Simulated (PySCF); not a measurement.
**NMR shielding calculation of C$_{6}$H$_{3}$Cl$_{2}$F**

C$_{6}$H$_{3}$Cl$_{2}$F, computed with GIAO OPBE/6-311G** NMR shielding, non-relativistic, IEF-PCM methanol (PySCF 2.14.0).

The geometry comes from this level: GFN2-xTB. It belongs to a series of runs on one base structure; here: solvent methanol; OPBE/6-311G**. Figures and captions count atoms from 1; the log counts them from 0 in places.

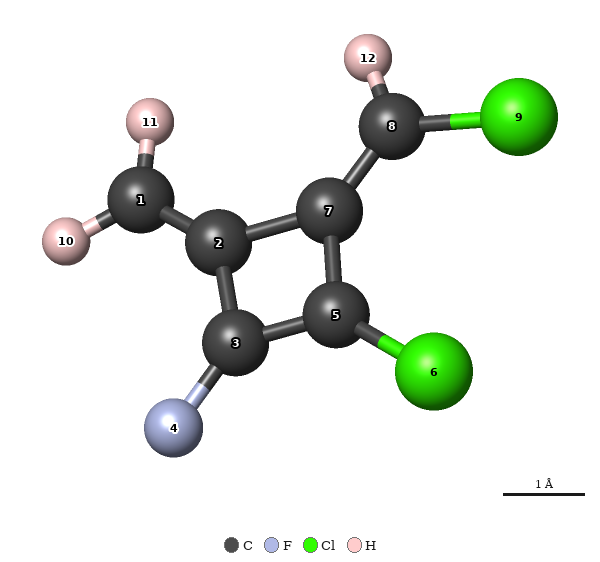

Figure 1. The input geometry (ball-and-stick view, seen at a tilt; atoms are numbered from 1 in the order of the input).

### Input file
```
{"job": {"kind": "nmr", "xc": "OPBE", "basis": "6-311G**", "solvent": "methanol", "pop": false}, "charge": 0, "multiplicity": 1}
C     -2.017545     0.297028     0.111652
C     -0.799237    -0.211851     0.058078
C     -0.196791    -1.551226     0.083358
F     -0.728246    -2.761853     0.172829
C      1.071199    -1.078696    -0.019021
Cl     2.615743    -1.758441    -0.084208
C      0.595326     0.319931    -0.055159
C      1.139451     1.523484    -0.145281
Cl     2.832710     1.768718    -0.263882
H     -2.884189    -0.335737     0.195007
H     -2.181235     1.358885     0.072056
H      0.554012     2.429073    -0.151457
```

The first line tells a small driver script what to run in PySCF; the rest is the geometry in Å.

Hardware: 1 CPU thread, shared host.

Command:
```bash
OMP_NUM_THREADS=1 python <driver script> task.json out
```

### What the program printed
```
coarse grid: 12712 points
cycle   1  E = -1250.4377697200  dE =  1.413e+00  |g| = 5.820e-01  |ddm| = 3.919e+00
cycle   2  E = -1250.2739139143  dE =  1.639e-01  |g| = 1.022e+00  |ddm| = 1.808e+00
cycle   3  E = -1250.4857889632  dE = -2.119e-01  |g| = 2.749e-01  |ddm| = 1.251e+00
cycle   4  E = -1250.5023159788  dE = -1.653e-02  |g| = 1.253e-01  |ddm| = 3.148e-01
cycle   5  E = -1250.5061453467  dE = -3.829e-03  |g| = 3.391e-02  |ddm| = 1.186e-01
cycle   6  E = -1250.5063894442  dE = -2.441e-04  |g| = 9.209e-03  |ddm| = 3.076e-02
cycle   7  E = -1250.5064070579  dE = -1.761e-05  |g| = 3.739e-03  |ddm| = 1.294e-02
cycle   8  E = -1250.5064097968  dE = -2.739e-06  |g| = 1.783e-03  |ddm| = 4.771e-03
final grid: 118464 points
cycle   9  E = -1250.5025226062  dE = -3.292e-04  |g| = 2.624e-02  |ddm| = 1.365e-01
cycle  10  E = -1250.5023762203  dE =  1.464e-04  |g| = 3.765e-02  |ddm| = 7.379e-02
cycle  11  E = -1250.5025991217  dE = -2.229e-04  |g| = 1.081e-02  |ddm| = 5.591e-02
cycle  12  E = -1250.5026247241  dE = -2.560e-05  |g| = 2.982e-03  |ddm| = 1.260e-02
cycle  13  E = -1250.5026270806  dE = -2.357e-06  |g| = 5.300e-04  |ddm| = 2.736e-03
cycle  14  E = -1250.5026271232  dE = -4.261e-08  |g| = 3.402e-04  |ddm| = 7.627e-04
cycle  15  E = -1250.5026271550  dE = -3.179e-08  |g| = 7.052e-05  |ddm| = 3.573e-04
cycle  16  E = -1250.5026271561  dE = -1.082e-09  |g| = 2.024e-05  |ddm| = 7.207e-05
cycle  17  E = -1250.5026271562  dE = -9.459e-11  |g| = 5.415e-06  |ddm| = 3.233e-05
```

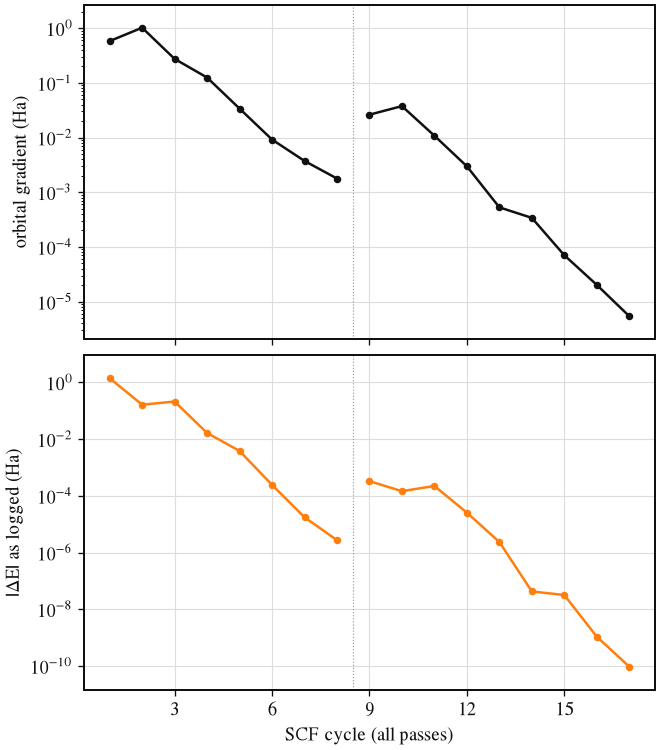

Figure 2. Convergence of the self-consistent field: orbital gradient and size of the energy change against the SCF cycle. The dotted line marks the change from a coarse to the final integration grid. The first 8 cycles use a coarse grid, the final grid takes over at cycle 9, and the field converges after 17 cycles in all.

```
converged SCF energy = -1250.5026271562

GIAO shielding tensors (ppm)
atom      isotropic    diamagn.    paramagn.     s11        s22        s33       span
  0 C       96.574     252.594    -156.020     20.521     84.116    185.085    164.564
  1 C       54.196     254.557    -200.360    -38.188     73.521    127.257    165.445
  2 C       31.126     247.839    -216.713    -35.120     50.763     77.735    112.855
  3 F      257.256     469.524    -212.268    148.793    236.239    386.735    237.942
  4 C       69.720     253.094    -183.373     20.281     77.358    111.521     91.240
  5 Cl     753.737    1145.974    -392.237    542.746    821.779    896.687    353.942
  6 C       59.212     253.471    -194.260    -30.161     63.262    144.534    174.696
  7 C       83.759     253.785    -170.026     17.153     98.739    135.385    118.232
  8 Cl     801.289    1144.890    -343.601    581.400    876.360    946.108    364.708
  9 H       26.736      29.566      -2.830     24.997     25.264     29.947      4.950
 10 H       26.803      30.744      -3.941     25.003     25.321     30.083      5.080
 11 H       25.662      29.796      -4.134     20.547     27.031     29.409      8.861
```

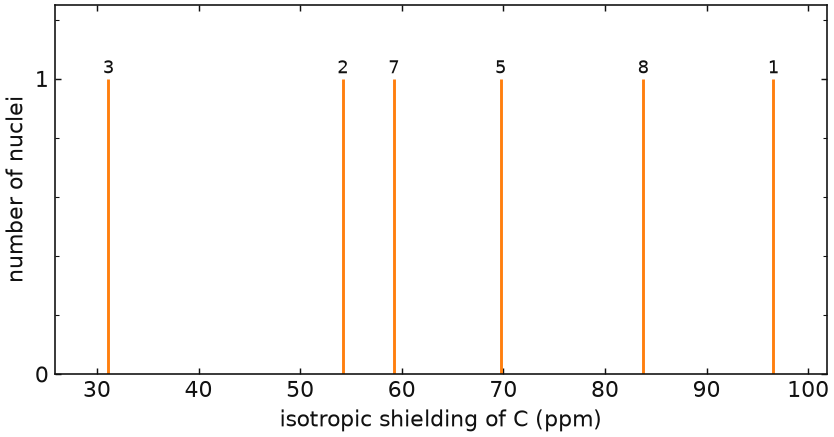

Figure 3. Isotropic shieldings of the carbon nuclei in this fixed geometry, labelled by atom number; shielding grows to the right, so chemical shift grows to the left. The least shielded is C3 (31.1 ppm), the most shielded C1 (96.6 ppm).

### Results in brief

| quantity | value |
| --- | --- |
| outcome | converged |
| total energy | −1250.502627 hartree |
| HOMO | −5.66 eV |
| LUMO | −1.99 eV |
| dipole moment | 2.65 D |
| isotropic shielding, C | 31.1 to 96.6 ppm |
| isotropic shielding, F | 257.3 ppm |
| isotropic shielding, Cl | 753.7 to 801.3 ppm |
| isotropic shielding, H | 25.7 to 26.8 ppm |
| wall time | 20 s |
| peak memory | 0.79 GiB |

### Remarks

Settings chosen away from the usual ones: solvent methanol; OPBE/6-311G**.

Hardware used: one thread of Arm Neoverse V1. The machine was shared with other jobs.
